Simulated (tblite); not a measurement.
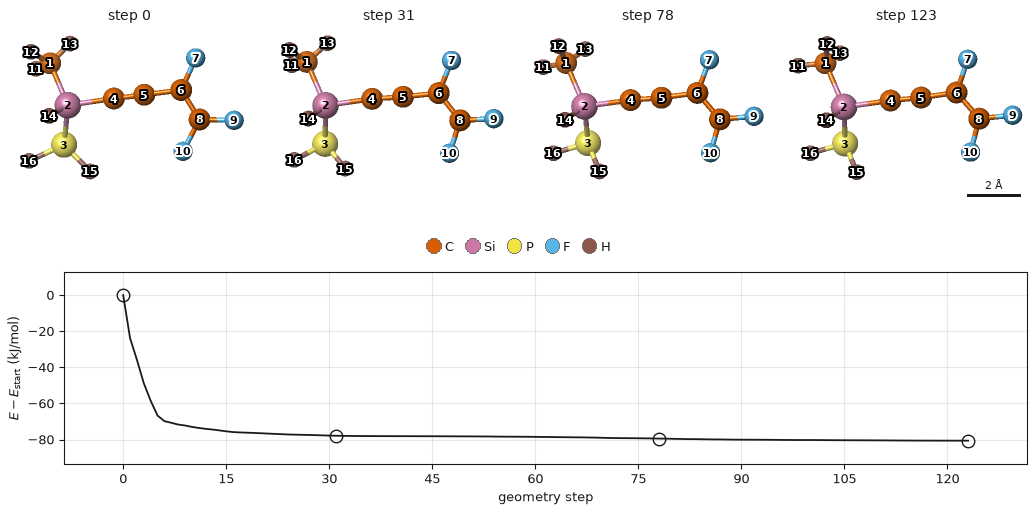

Frames of a relaxation of C₅H₆F₃PSi, marked on the history of the run. A ball-and-stick model, seen at a tilt.

These are results of GFN2-xTB geometry optimisation, gas phase (tblite), not measurements. 

Q: Describe the path.

A: Over 123 geometry steps the energy falls by 80.6 kJ/mol. The largest move after the best rigid fit is that of H11, 0.86 Å. By element the largest moves are H 0.86 Å, F 0.41 Å, P 0.31 Å, C 0.13 Å, Si 0.12 Å. Some distances before and after: P3–H16 1.478 → 1.386 Å, Si2–P3 2.194 → 2.251 Å, C8–F10 1.378 → 1.326 Å, P3–H15 1.435 → 1.385 Å. Among the angles between lasting bonds that change: Si2–P3–H15 112.0° → 94.9°, H15–P3–H16 108.8° → 92.6°, Si2–P3–H16 107.1° → 94.5°. Among other motions, groups turn about C1–Si2 by about 50°. From step 0 to 31: H15 moves most (0.37 Å), energy −77.9 kJ/mol. From step 31 to 78: H13 moves most (0.45 Å), energy −1.58 kJ/mol. From step 78 to 123: H11 moves most (0.38 Å), energy −1.16 kJ/mol.

```csv
step,"E − E(0), kJ/mol"
0,0.00
1,-23.82
2,-35.83
3,-48.81
4,-58.51
5,-66.71
6,-69.82
7,-70.73
8,-71.70
9,-72.23
10,-73.00
16,-75.86
22,-76.86
28,-77.56
34,-78.05
40,-78.14
46,-78.19
52,-78.29
58,-78.45
64,-78.70
69,-78.95
75,-79.29
81,-79.66
87,-79.96
93,-80.12
99,-80.27
105,-80.39
111,-80.48
117,-80.60
123,-80.63
```

Cost: the GFN2-xTB geometry optimisation behind this (16 atoms in its input) took 3.7 s of wall time on one thread of Intel Xeon at 2.5 GHz, with a peak memory of 0.18 GiB. The host was shared with other jobs.
